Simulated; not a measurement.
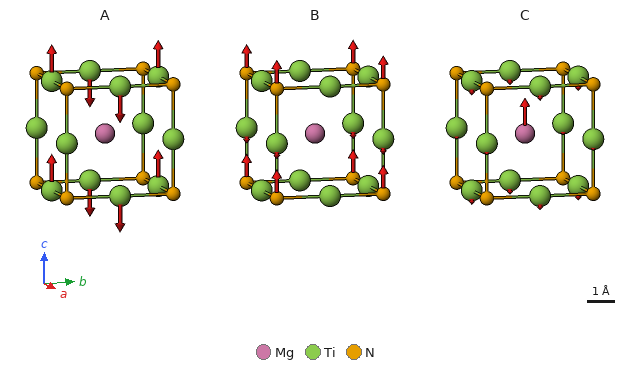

Modes of a crystal of MgTi3N (a generated structure), space group Pm-3m (No. 221), at the zone centre (one member of each degenerate set). Displacements are drawn as red arrows; their common scale and sign are arbitrary. Style: ball-and-stick. Shown: the cell of the calculation, slightly off an axis.

Method: DFT PBE, scalar-relativistic, plane waves, PAW.

The frequencies depend somewhat on the k-mesh and the smearing.

Q: Give the symmetry species and the selection rules of each.

A: A is T₂u, silent by symmetry (neither infrared- nor Raman-active) (248 cm⁻¹). B is T₁u, infrared-active by symmetry (582 cm⁻¹). C is T₁u, infrared-active by symmetry (291 cm⁻¹). The crystal has a centre of inversion, so no mode is both. In a metal the free carriers screen the infrared response.

The PBE phonon run behind this took 18 min on one thread of Intel Xeon at 2.7 GHz, with a peak memory of 1.6 GiB. The host was shared, so the time is rough. The program was a development build.
